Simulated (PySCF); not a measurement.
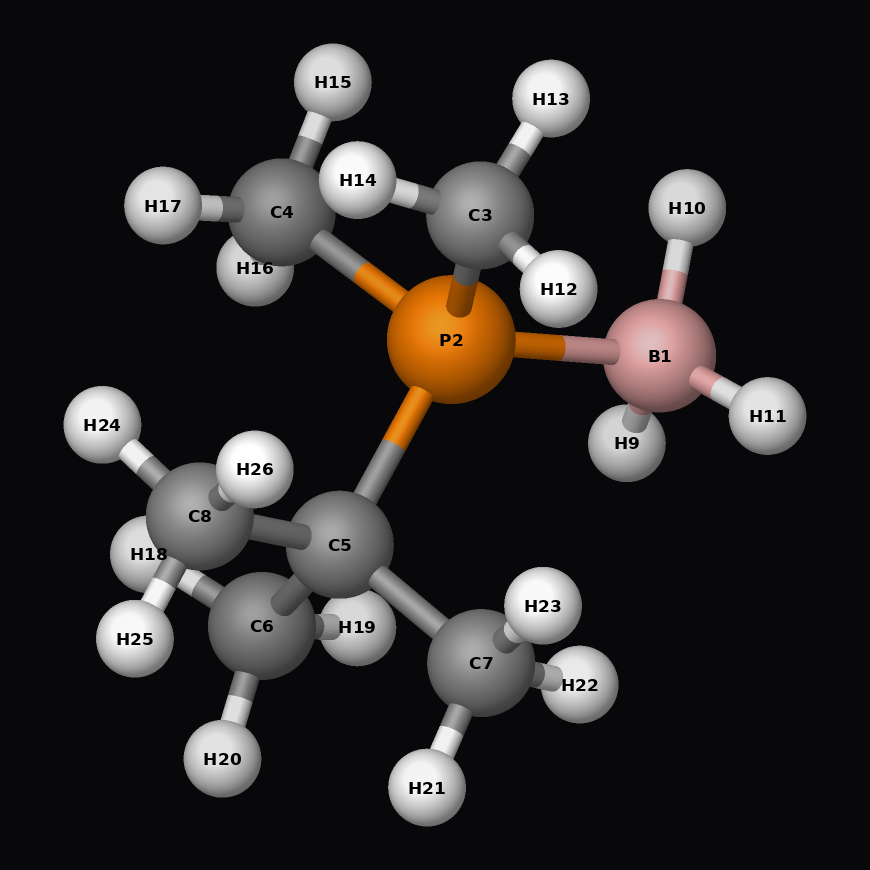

The computed structure is the end point of a GFN2-xTB optimisation. No frequency run is at hand to confirm it as a minimum. Electric field gradients from the ground-state density, PBE0/pcSseg-1 (PySCF 2.14.0), non-relativistic apart from any core potentials.

Give the largest field-gradient component, the quadrupole coupling constant and the asymmetry for 11B at B1 (Q = 40.59 mb), 2H at H9 (Q = 2.86 mb), 2H at H10 (Q = 2.86 mb).

| atom | V_zz (a.u.) | e²qQ/h (MHz) | η |
| --- | --- | --- | --- |
| B1 | 0.175 | 1.67 | 0.07 |
| H9 | 0.231 | 0.155 | 0.05 |
| H10 | 0.226 | 0.152 | 0.06 |

The geometry is semi-empirical. Around B, P such bond lengths and angles can be off by a tenth of an ångström or more and by several degrees, and values that hang on the shape move with them.

The PBE0/pcSseg-1 NMR shielding run behind this (26 atoms in its input) needed 50 s on one thread of Arm Neoverse V1, with a peak memory of 1.1 GiB. The host was shared with other jobs, which can slow a run.
